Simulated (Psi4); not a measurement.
**Single-point calculation, with input and output: BH3F (charge −1) (part 1 of 2)**

- system: BH3F, charge −1
- method: DLPNO-CCSD/cc-pVDZ, RHF (Psi4 1.11)

The geometry comes from this level: GFN2-xTB.

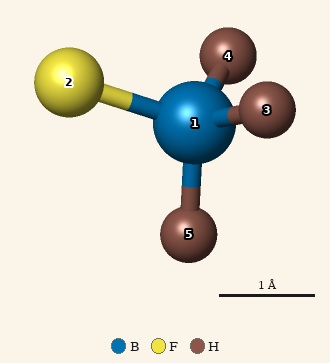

The structure as given in the input (ball-and-stick view, seen at a tilt; atoms are numbered from 1 in the order of the input). Bond lengths as drawn: B–F 1.45 Å and B–H 1.23 Å.

### Input (bfh3.inp)
```
memory 1.6 GB

molecule mol {
  -1 1
  B     -0.000350     0.000360    -0.057130
  F      0.012500    -0.020940     1.389230
  H      1.160070     0.011720    -0.454270
  H     -0.590550     1.012650    -0.424140
  H     -0.581670    -1.003790    -0.453700
  symmetry c1
}

set {
  basis              cc-pVDZ
  reference          rhf
  freeze_core        true
  pno_convergence    tight
  scf_type           df
  qc_module          ccenergy
  damping_percentage 40
  maxiter            100
}

e, wfn = energy('dlpno-ccsd', return_wfn=True)
print_variables()
```

Run on 1 thread of AMD EPYC (Zen 3), 24 GiB of memory available, shared host.

Launch command:
```bash
psi4 bfh3.inp bfh3.out -n 1
```

### What the program printed
```
Psi4 1.11 release

   => Loading Basis Set <=

    Name: CC-PVDZ
    Role: ORBITAL
    Keyword: BASIS

         ---------------------------------------------------------
                                   SCF
                              RHF Reference
                        1 Threads,   1525 MiB Core
         ---------------------------------------------------------

  ==> Geometry <==

    Molecular point group: c1
    Full point group: C1

    Geometry (in Angstrom), charge = -1, multiplicity = 1:

       Center              X                  Y                   Z               Mass
    ------------   -----------------  -----------------  -----------------  -----------------
         B           -0.007052203320     0.011656058217    -0.796481531820    11.009305360000
         F            0.005797796680    -0.009643941783     0.649878468180    18.998403162730
         H            1.153367796680     0.023016058217    -1.193621531820     1.007825032230
         H           -0.597252203320     1.023946058217    -1.163491531820     1.007825032230
         H           -0.588372203320    -0.992493941783    -1.193051531820     1.007825032230

  Running in c1 symmetry.

  Rotational constants: A =      4.11335  B =      0.79158  C =      0.79152 [cm^-1]
  Rotational constants: A = 123315.25312  B =  23730.96771  C =  23729.22538 [MHz]
  Nuclear repulsion =   30.296986634617177

  Charge       = -1
  Multiplicity = 1
  Electrons    = 18
  Nalpha       = 9
  Nbeta        = 9

  ==> Algorithm <==

  SCF Algorithm Type is DF.
  DIIS enabled.
  MOM disabled.
  Fractional occupation disabled.
  Guess Type is SAD.
  Energy threshold   = 1.00e-08
  Density threshold  = 1.00e-08
  Integral threshold = 1.00e-12

  ==> Primary Basis <==

  Basis Set: CC-PVDZ
    Blend: CC-PVDZ
    Number of shells: 21
    Number of basis functions: 43
    Number of Cartesian functions: 45
    Spherical Harmonics?: true
    Max angular momentum: 2

   => Loading Basis Set <=

    Name: (CC-PVDZ AUX)
    Role: JKFIT
    Keyword: DF_BASIS_SCF

  ==> Integral Setup <==

  DFHelper Memory: AOs need 0.004 GiB; user supplied 1.118 GiB.
  SCF_SUBTYPE=INCORE selected. In-core MEM_DF algorithm will be used.
  Using in-core AOs.

  ==> MemDFJK: Density-Fitted J/K Matrices <==

    J tasked:                   Yes
    K tasked:                   Yes
    wK tasked:                   No
    Memory [MiB]:              1144
    Algorithm:                 Core
    Schwarz Cutoff:           1E-12
    Mask sparsity (%):       0.0000
    Fitting Condition:        1E-10

   => Auxiliary Basis Set <=

  Basis Set: (CC-PVDZ AUX)
    Blend: CC-PVDZ-JKFIT
    Number of shells: 75
    Number of basis functions: 209
    Number of Cartesian functions: 237
    Spherical Harmonics?: true
    Max angular momentum: 3

  Minimum eigenvalue in the overlap matrix is 1.2135158573E-02.
  Reciprocal condition number of the overlap matrix is 2.8436424835E-03.
    Using symmetric orthogonalization.

  ==> Pre-Iterations <==

  SCF Guess: Superposition of Atomic Densities via on-the-fly atomic UHF (no occupation information).

   -------------------------
    Irrep   Nso     Nmo
   -------------------------
     A         43      43
   -------------------------
    Total      43      43
   -------------------------

  ==> Iterations <==

                           Total Energy        Delta E     RMS |[F,P]|

   @DF-RHF iter SAD:  -125.00940524728834   -1.25009e+02   0.00000e+00
   @DF-RHF iter   1:  -125.84028721942849   -8.30882e-01   7.64903e-03 DIIS/ADIIS
   @DF-RHF iter   2:  -125.88501023328934   -4.47230e-02   4.04702e-03 DIIS/ADIIS/DAMP=40%
   @DF-RHF iter   3:  -125.71459747905794    1.70413e-01   1.01709e-03 DIIS/ADIIS/DAMP=40%
   @DF-RHF iter   4:  -125.86227173374009   -1.47674e-01   1.04066e-03 DIIS/ADIIS/DAMP=40%
   @DF-RHF iter   5:  -125.85818390457266    4.08783e-03   3.62938e-04 DIIS/ADIIS/DAMP=40%
   @DF-RHF iter   6:  -125.87774670998462   -1.95628e-02   1.79095e-04 DIIS/ADIIS/DAMP=40%
   @DF-RHF iter   7:  -125.88799096283242   -1.02443e-02   1.21190e-04 DIIS/ADIIS/DAMP=40%
   @DF-RHF iter   8:  -125.89050067237596   -2.50971e-03   7.43429e-05 DIIS/DAMP=40%
   @DF-RHF iter   9:  -125.89150701760799   -1.00635e-03   3.43630e-05 DIIS/DAMP=40%
[... 48 lines of further cycles ...]
   @DF-RHF iter  58:  -125.89465510845116    1.08076e-07   1.06798e-08 DIIS/DAMP=40%
   @DF-RHF iter  59:  -125.89465495429195    1.54159e-07   3.73848e-09 DIIS/DAMP=40%
   @DF-RHF iter  60:  -125.89465499710204   -4.28101e-08   1.31627e-08 DIIS/DAMP=40%
   @DF-RHF iter  61:  -125.89465493660876    6.04933e-08   2.51865e-08 DIIS/DAMP=40%
   @DF-RHF iter  62:  -125.89465544352211   -5.06913e-07   1.92680e-08 DIIS/DAMP=40%
   @DF-RHF iter  63:  -125.89465538286724    6.06549e-08   4.07475e-09 DIIS/DAMP=40%
   @DF-RHF iter  64:  -125.89465511573293    2.67134e-07   2.52916e-09 DIIS/DAMP=40%
   @DF-RHF iter  65:  -125.89465520642442   -9.06915e-08   3.24199e-09 DIIS/DAMP=40%
   @DF-RHF iter  66:  -125.89465513875653    6.76679e-08   4.66984e-09 DIIS/DAMP=40%
   @DF-RHF iter  67:  -125.89465514828798   -9.53145e-09   4.67471e-09 DIIS/DAMP=40%
  Energy and wave function converged.

  ==> Post-Iterations <==

    Orbital Energies [Eh]
    ---------------------

    Doubly Occupied:

       1A    -25.976117     2A     -7.341244     3A     -1.271902
       4A     -0.482142     5A     -0.366118     6A     -0.366064
       7A     -0.329380     8A     -0.175706     9A     -0.175395

    Virtual:

      10A      0.439726    11A      0.504418    12A      0.504609
      13A      0.510600    14A      0.652907    15A      0.653152
      16A      0.888840    17A      0.897261    18A      1.021065
      19A      1.021589    20A      1.179199    21A      1.179304
      22A      1.179443    23A      1.499712    24A      1.731450
      25A      1.731881    26A      1.862846    27A      1.892911
      28A      1.893116    29A      2.008767    30A      2.092574
      31A      2.093138    32A      2.226623    33A      2.505510
      34A      2.505734    35A      2.737242    36A      2.739017
      37A      2.743837    38A      2.915612    39A      4.327807
      40A      4.327848    41A      4.496174    42A      4.496489
      43A      4.646193

    Final Occupation by Irrep:
              A
    DOCC [     9 ]
    NA   [     9 ]
    NB   [     9 ]

  @DF-RHF Final Energy:  -125.89465514828798

   => Energetics <=

    Nuclear Repulsion Energy =             30.2969866346171770
    One-Electron Energy =                -239.4151486723863513
    Two-Electron Energy =                  83.2235068894811860
    Total Energy =                       -125.8946551482879812

Computation Completed

Properties will be evaluated at   0.000000,   0.000000,   0.000000 [a0]

Properties computed using the SCF density matrix

 Multipole Moments:

 ------------------------------------------------------------------------------------
     Multipole            Electronic (a.u.)      Nuclear  (a.u.)        Total (a.u.)
 ------------------------------------------------------------------------------------

 L = 1.  Multiply by 2.5417464519 to convert [e a0] to [Debye]
 Dipole X            :          0.0379454           -0.0289836            0.0089618
 Dipole Y            :         -0.0649887            0.0490440           -0.0159447
 Dipole Z            :          4.0994635           -3.1816677            0.9177958
 Magnitude           :                                                    0.9179780

 ------------------------------------------------------------------------------------

	total time  =          1 seconds =       0.02 minutes

  //>>>>>>>>>>>>>>>>>>>>>>>>>>>>>>>>>>>//
  //             DLPNO-CCSD            //
  //<<<<<<<<<<<<<<<<<<<<<<<<<<<<<<<<<<<//

   => Loading Basis Set <=

    Name: (CC-PVDZ AUX)
    Role: RIFIT
    Keyword: DF_BASIS_CC

   --------------------------------------------
                    DLPNO-CCSD
   --------------------------------------------

  DLPNO convergence set to TIGHT.

  Detailed DLPNO thresholds and cutoffs:
    T_CUT_PNO        = 1.0000e-07
    T_DIAG_SCALE     = 3.0000e-02
    T_CORE_SCALE     = 1.0000e-02
    T_CUT_TRACE      = 9.9900e-01
    T_CUT_ENERGY     = 9.9700e-01
    T_CUT_PAIRS      = 1.0000e-05
    T_CUT_PAIRS_MP2  = 1.0000e-06
    T_CUT_PRE        = 1.0000e-07
    T_CUT_DO_PRE     = 3.0000e-02
    T_CUT_MKN        = 1.0000e-03
    T_CUT_PNO_MP2    = 1.0000e-09
    T_CUT_TRACE_MP2  = 9.9990e-01
    T_CUT_ENERGY_MP2 = 9.9900e-01
    T_CUT_DO         = 5.0000e-03
    T_CUT_DO_IJ      = 1.0000e-05
    T_CUT_DO_UV      = 1.0000e-05
    T_CUT_CLMO       = 1.0000e-04
    T_CUT_CPAO       = 1.0000e-04
    S_CUT            = 1.0000e-08
    F_CUT            = 1.0000e-05
    INTS_TOL (AO)    = 1.0000e-10
    MIN_PNOS         =      5

  ==> Basis Set Information <==

   ----------------------------------------------
      NBF   NFRZC   NACT   NDOCC   NVIR   NAUX
   ----------------------------------------------
       43      2      7       9      34    154
   ----------------------------------------------

  ==> Boys Localizer <==

    Convergence =   1.000E-12
    Maxiter     =        1000

    Iteration                   Metric       Residual
    @Boys    0   1.0070480507399136E+01              -
    @Boys    1   2.7594961828254945E+01   1.740183E+00
    @Boys    2   2.9643630641503435E+01   7.424068E-02
    @Boys    3   2.9685466709255220E+01   1.411300E-03
    @Boys    4   2.9690001223833477E+01   1.527520E-04
    @Boys    5   2.9693426375965782E+01   1.153638E-04
    @Boys    6   2.9694394818232702E+01   3.261470E-05
    @Boys    7   2.9694951626596698E+01   1.875130E-05
    @Boys    8   2.9695272477585196E+01   1.080490E-05
    @Boys    9   2.9695666710191304E+01   1.327594E-05
    @Boys   10   2.9695964949042164E+01   1.004318E-05
    @Boys   11   2.9696240791461008E+01   9.288886E-06
    @Boys   12   2.9696486425838742E+01   8.271565E-06
    @Boys   13   2.9696772883817381E+01   9.646191E-06
    @Boys   14   2.9697023840235566E+01   8.450629E-06
    @Boys   15   2.9697163863962345E+01   4.715076E-06
    @Boys   16   2.9697326057464043E+01   5.461582E-06
    @Boys   17   2.9697480366545143E+01   5.196060E-06
    @Boys   18   2.9697586017954791E+01   3.557588E-06
    @Boys   19   2.9697680414286594E+01   3.178586E-06
    @Boys   20   2.9697777536740130E+01   3.270372E-06
    @Boys   21   2.9697898530738620E+01   4.074177E-06
    @Boys   22   2.9697972169933806E+01   2.479610E-06
    @Boys   23   2.9698038692102095E+01   2.239957E-06
    @Boys   24   2.9698117600338197E+01   2.657018E-06
    @Boys   25   2.9698180977236461E+01   2.134038E-06
    @Boys   26   2.9698236565860729E+01   1.871785E-06
    @Boys   27   2.9698270803305650E+01   1.152844E-06
    @Boys   28   2.9698303488145683E+01   1.100564E-06
    @Boys   29   2.9698339171286047E+01   1.201521E-06
    @Boys   30   2.9698360433066021E+01   7.159249E-07
    @Boys   31   2.9698382619552564E+01   7.470610E-07
    @Boys   32   2.9698405452121580E+01   7.688152E-07
    @Boys   33   2.9698425277730916E+01   6.675648E-07
    @Boys   34   2.9698441145463924E+01   5.342954E-07
    @Boys   35   2.9698457055029813E+01   5.357037E-07
    @Boys   36   2.9698470829069670E+01   4.637965E-07
    @Boys   37   2.9698478485025412E+01   2.577896E-07
    @Boys   38   2.9698488127543378E+01   3.246805E-07
    @Boys   39   2.9698495988807171E+01   2.647025E-07
    @Boys   40   2.9698503426870783E+01   2.504525E-07
    @Boys   41   2.9698507251824854E+01   1.287928E-07
    @Boys   42   2.9698511711183023E+01   1.501543E-07
    @Boys   43   2.9698514759862789E+01   1.026543E-07
    @Boys   44   2.9698518497621052E+01   1.258567E-07
    @Boys   45   2.9698521358621619E+01   9.633479E-08
    @Boys   46   2.9698523667611365E+01   7.774763E-08
    @Boys   47   2.9698526194006277E+01   8.506803E-08
    @Boys   48   2.9698528366353738E+01   7.314664E-08
    @Boys   49   2.9698529891475150E+01   5.135343E-08
    @Boys   50   2.9698531458829706E+01   5.277549E-08
    @Boys   51   2.9698532714801296E+01   4.229070E-08
    @Boys   52   2.9698533990702124E+01   4.296175E-08
    @Boys   53   2.9698535175965262E+01   3.990982E-08
    @Boys   54   2.9698535883537094E+01   2.382514E-08
    @Boys   55   2.9698536613800695E+01   2.458921E-08
    @Boys   56   2.9698537195677034E+01   1.959276E-08
    @Boys   57   2.9698537649197373E+01   1.527080E-08
    @Boys   58   2.9698538141801180E+01   1.658680E-08
    @Boys   59   2.9698538473493329E+01   1.116864E-08
    @Boys   60   2.9698538836458546E+01   1.222165E-08
    @Boys   61   2.9698539112344601E+01   9.289550E-09
    @Boys   62   2.9698539411138128E+01   1.006088E-08
    @Boys   63   2.9698539590050540E+01   6.024283E-09
    @Boys   64   2.9698539846773031E+01   8.644280E-09
    @Boys   65   2.9698540036709179E+01   6.395471E-09
    @Boys   66   2.9698540205762200E+01   5.692301E-09
    @Boys   67   2.9698540371816030E+01   5.591313E-09
    @Boys   68   2.9698540496328846E+01   4.192557E-09
    @Boys   69   2.9698540594215331E+01   3.296003E-09
    @Boys   70   2.9698540684591801E+01   3.043128E-09
    @Boys   71   2.9698540774015363E+01   3.011042E-09
    @Boys   72   2.9698540845392245E+01   2.403380E-09
    @Boys   73   2.9698540891032209E+01   1.536775E-09
    @Boys   74   2.9698540955112101E+01   2.157678E-09
    @Boys   75   2.9698541019519102E+01   2.168692E-09
    @Boys   76   2.9698541067617086E+01   1.619540E-09
    @Boys   77   2.9698541105284935E+01   1.268340E-09
    @Boys   78   2.9698541143484210E+01   1.286234E-09
    @Boys   79   2.9698541172465813E+01   9.758595E-10
    @Boys   80   2.9698541187116941E+01   4.933282E-10
    @Boys   81   2.9698541207669784E+01   6.920489E-10
    @Boys   82   2.9698541223913139E+01   5.469412E-10
    @Boys   83   2.9698541238933078E+01   5.057467E-10
    @Boys   84   2.9698541253689331E+01   4.968679E-10
    @Boys   85   2.9698541264659930E+01   3.693986E-10
```

The Psi4 run behind this (5 atoms in its input) took 4.2 s of wall time on one thread of AMD EPYC 7B13 (Zen 3). The machine was shared, so the time is rough.
